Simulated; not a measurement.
**BH5OSi···NH3: density, localisation and related maps**

```tsv
atom	x (Å)	y (Å)	z (Å)
B	0.5063	-1.1338	0.3137
N	1.9410	1.1123	-0.6801
H	1.4736	-1.4306	0.9650
H	0.2398	-1.6228	-0.7612
H	1.1365	1.1247	-0.0464
O	-0.4185	-0.2225	0.9259
Si	-1.9658	0.1614	0.3620
H	2.6789	0.5816	-0.2053
H	1.6674	0.5780	-1.5114
H	-2.1619	1.6319	0.5562
H	-2.1164	-0.1940	-1.0893
H	-2.9808	-0.5863	1.1712
```

Not at a stationary point (largest force 1.9 eV/Å).

These are results of RKS PBE-D4/6-31G*, not measurements.

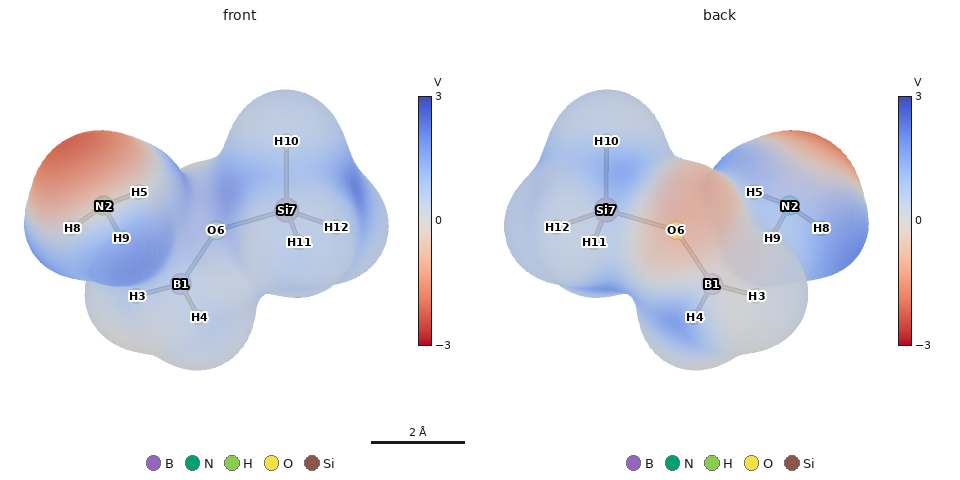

Figure 1. The molecular electrostatic potential painted on the density surface at 0.004 e/bohr³, seen from the front and from behind; the colour scale runs from red (negative) to blue (positive).

Q: Where is the surface potential most negative and most positive?

A: The most negative region (about −2.2 V) lies over N2, the most positive (about +2.1 V) over Si7, H8 and H9. N2 is a likely acceptor of a hydrogen bond.

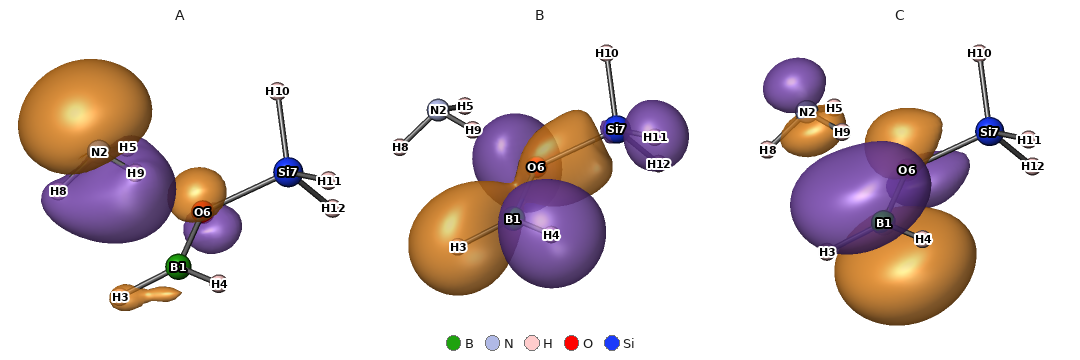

Figure 2. Three frontier orbitals at ±0.1 Å⁻³ᐟ² (orange and purple are the two phases), in no order.

Q: Order the three orbitals by energy and name them.

A: B is the HOMO−1 (−7.14 eV). By Hirshfeld shares it lies mainly on O6 (about 40 %), B1 (about 20 %), H4 (about 15 %), H3 (about 15 %) and Si7 (about 5 %). A is the HOMO (−5.93 eV). It lies mainly on N2 (about 75 %); largely a lone pair of N2. C is the LUMO (−1.48 eV). Its weight (Hirshfeld) is mainly on B1 (about 60 %), O6 (about 15 %), N2 (about 5 %), H4 (about 5 %) and H3 (about 5 %).

Q: What is the HOMO–LUMO gap?

A: 4.45 eV between the orbital energies.

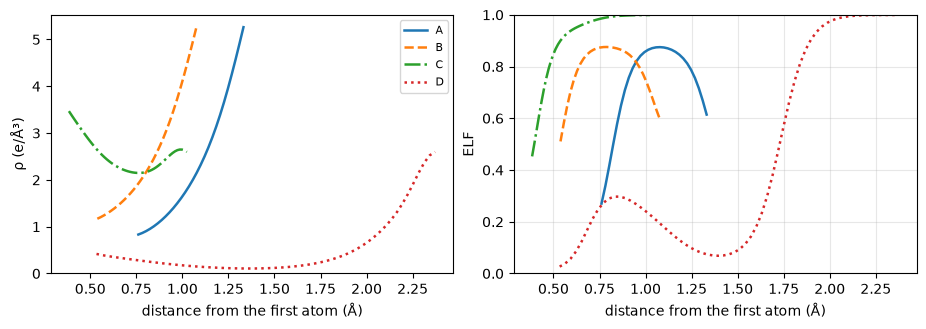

Figure 3. Total electron density and ELF along straight lines between neighbouring atoms. The curves leave out the atomic cores.

Q: Which curve belongs to which contact (B–H, B–O, N–H and Si–O)? The first atom named is at distance zero.

A: Curve A: Si–O (1.69 Å): ρ at the midpoint is about 1 e/Å³; the ELF peaks at about 0.90 between the atoms, as expected for a polar covalent bond. Curve B: B–O (1.44 Å): ρ is about 1.7 e/Å³ halfway; the ELF peaks at about 0.90 between the atoms: a shared but strongly polarised pair. Curve C: N–H (1.02 Å): the density is about 2.8 e/Å³ at the midpoint; the ELF climbs to about 1 towards the hydrogen, as it does in any bond to H (a covalent bond by its length). Curve D: B1···H5 (2.37 Å): the density falls to about 0.11 e/Å³ on the way; the ELF climbs to about 1 towards the hydrogen.

Timing: the PBE-D4/6-31G* relaxation behind this (12 atoms in its input) took 13 s (wall time) on 2 threads of Arm Neoverse V2, with a peak memory of 0.14 GiB. Launch command: `dft run input.yaml --threads 2 --pin off --max-ram 3072MiB --backend cpu --events-out ev --progress --plain --runs-dir out`. The host was shared, and the program was a development build.
